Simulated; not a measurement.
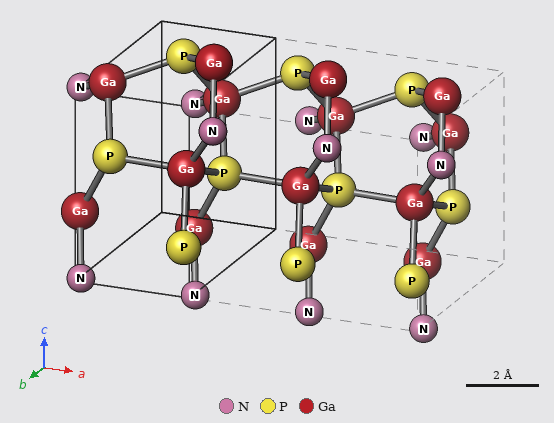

We look at a ball-and-stick model of the crystal from a general direction. Shown are 3×1×1 repeats of the conventional unit cell, one of them outlined in solid lines.

Ga2PN, space group Pmn2_1 (No. 31), a = 3.49 Å, b = 6.16 Å, c = 5.72 Å, α = 90.00°, β = 90.00°, γ = 90.00°.

Method used: difference of finished runs, DFT, HSE06, plane waves, PAW. It ran with a 420 eV plane-wave basis.

Question: Classify it as metallic or gapped, with the value.

Answer: A semiconductor at this level, with a gap of 0.32 eV.

The starting point was a structure type filled with these elements by a generator (whether the compound takes this form wasn't checked). Earlier steps of the study may have refined or changed the cell and positions. A calculation with the program used it as input.
